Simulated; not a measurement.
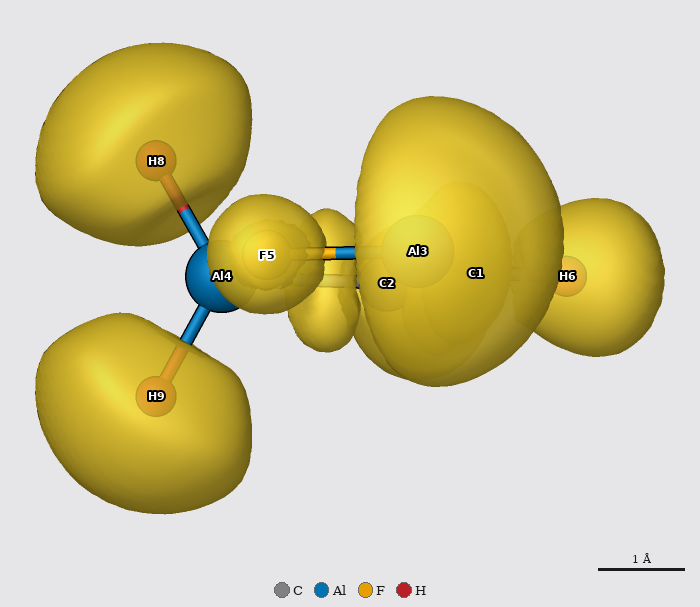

*C2H4Al2F (doublet). Isosurface of the ELF at 0.8 (yellow), seen from one side. Only the valence region is drawn (cores and ρ < 0.01 e/Å³ removed).*

Geometry: r2SCAN-D4/def2-SVP.

Theory: isolated molecule in a Gaussian basis; Kohn-Sham density functional theory, functional PBE0.

```tsv
atom	x (Å)	y (Å)	z (Å)
C	-0.4352	-0.2025	-0.3593
C	-1.0403	0.0864	0.8219
Al	1.0707	1.0025	-0.6509
Al	-0.4244	1.5569	2.0483
F	0.9915	2.0002	0.8244
H	-0.7656	-1.0047	-1.0356
H	-1.9123	-0.5477	1.0784
H	-1.3386	2.8637	2.0637
H	0.3426	1.0770	3.3617
```

> What do the ELF domains correspond to?

The surface consists of one region between bonded Al–C atoms (shared pairs), one region between bonded C–C atoms (shared pairs), four regions around hydrogen nuclei, one lobe of the valence shell of C pointing towards Al (polar bonds), one lobe on Al, pointing away from the bonds (non-bonding electrons) and one region wrapped around F (its valence shell). Profiles from the grid: C–C (1.36 Å): the ELF peaks at about 0.90 between the atoms; a covalent bond. Al–F (1.78 Å): the ELF peaks at about 0.85 in the valence shell of F, 0.6 Å from its nucleus, and is about 0.40 at the midpoint.

Cost: the run behind this (9 atoms in its input) took 17 s on 2 threads of Arm Neoverse V1. The command was `dft run input.yaml --threads 2 --pin off --max-ram 4350MiB --events-out events.jsonl --progress --plain --runs-dir runs`. The host was shared with other jobs. The program was a development build.
